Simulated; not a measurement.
**C$_{2}$H$_{5}$FOSi (SMILES C=CO[SiH2]F): density, localisation and related maps**

```xyz
10

C     2.2612    0.0611   -2.9118
C     1.3136    0.2807   -1.9960
F     1.5727   -3.1182   -1.9627
O     0.6164   -0.6749   -1.3160
Si    0.2285   -2.2208   -1.7946
H     2.5867   -0.9453   -3.1874
H     2.7515    0.9103   -3.3905
H     1.0182    1.2907   -1.6922
H    -0.5842   -2.7875   -0.6995
H    -0.4439   -2.1953   -3.1156
```

Geometry: B3LYP/def2-SVP.

Level of theory: isolated molecule in a Gaussian basis; Kohn-Sham density functional theory, functional PBE0.

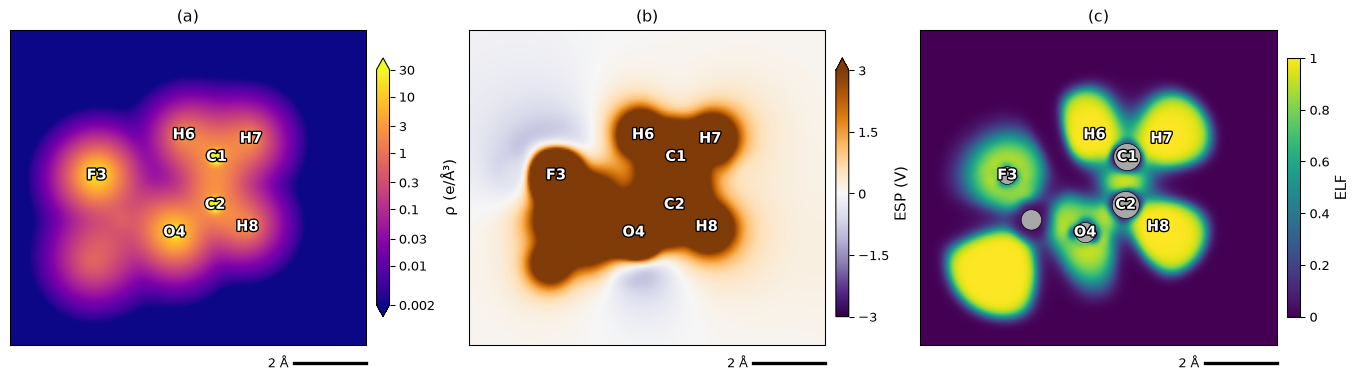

Figure 1. (a) total electron density; (b) electrostatic potential; (c) electron localisation function on the plane of atoms C2, C1 and H7. Grey discs cover the atomic cores in the ELF map.

What do the fields say about this system?

Answer. Atoms in the plane: C, F, O and H.
C–C (1.34 Å): ρ is about 2.4 e/Å³ halfway; the ELF peaks at about 0.90 between the atoms: a short, multiple covalent bond.
C–O (1.36 Å): the density is about 2.3 e/Å³ at the midpoint, with its minimum of 1.9 e/Å³ about 0.5 Å from C; the ELF peaks at about 0.90 between the atoms (a shared but strongly polarised pair).
C–H (1.09 Å): ρ is about 2 e/Å³ halfway; the ELF climbs to about 1 towards the hydrogen, as it does in any bond to H: a covalent bond by its length.
The ELF also peaks beside O4 and F3, away from the bonds: lone-pair regions.
In this plane, outside the dense part of the molecule, the potential is most negative (−0.9 V) near O4.

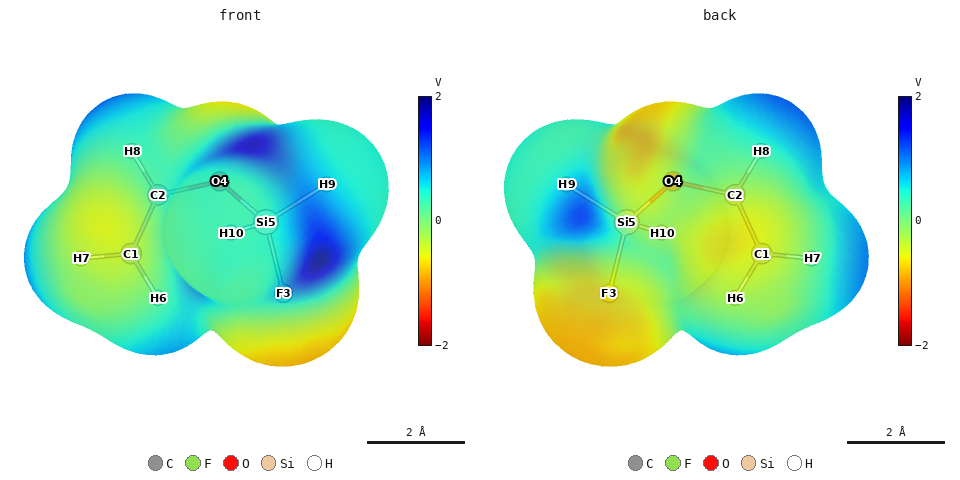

Figure 2. The electrostatic potential painted on the density surface at 0.002 e/bohr³, seen from the front and from behind; red is negative and blue positive.

Where is the surface potential most negative and most positive?

Answer. The most negative region (about −0.9 V) lies over F3, the most positive (about +1.7 V) over Si5.

What dipole moment does the calculation give?

Answer. Its dipole moment is 1.25 D.

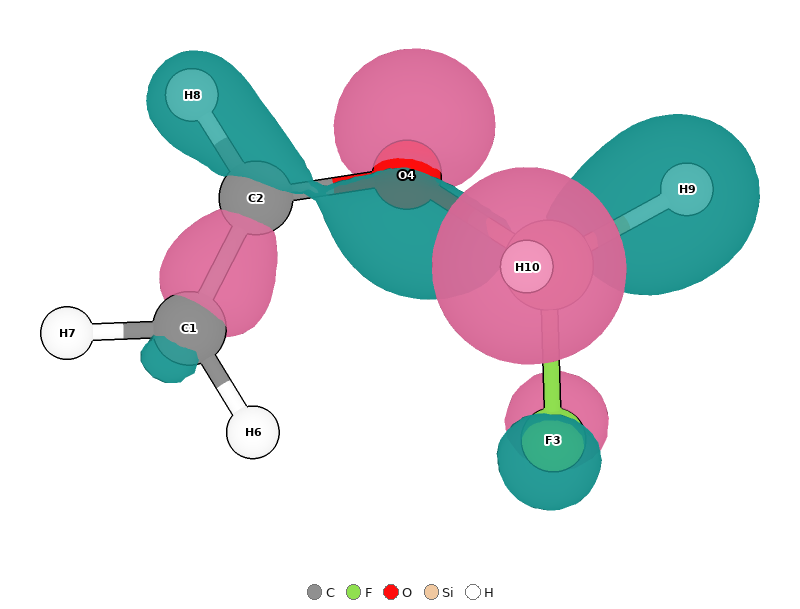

Figure 3. The HOMO−1 at ±0.15 Å⁻³ᐟ² (teal and pink are the two phases), seen at a tilt.

What is the character of this orbital?

Answer. It lies mainly on O4 (about 30 %), Si5 (about 20 %), H10 (about 15 %), H9 (about 10 %), C2 (about 5 %) and F3 (about 5 %). Its energy is −9.60 eV.

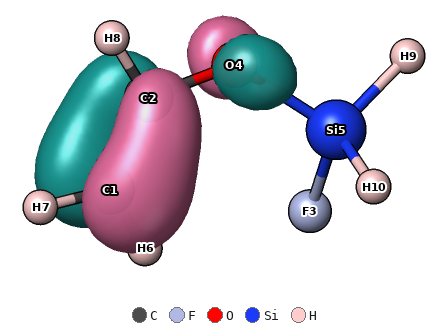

Figure 4. The HOMO at ±0.2 Å⁻³ᐟ² (teal and pink are the two phases), seen at a tilt.

What is the character of this orbital?

Answer. By Hirshfeld shares it lies mainly on C1 (about 40 %), C2 (about 25 %) and O4 (about 20 %); π-bonding across C1–C2. Its energy is −7.29 eV.

The run behind this (10 atoms in its input) took 4.5 s of wall time on 2 threads of Intel Xeon Platinum 8559C (Emerald Rapids). The command was `dft run input.yaml --threads 2 --pin off --max-ram 4350MiB --events-out events.jsonl --progress --plain --runs-dir runs`. The host was shared, and the program was a development build.
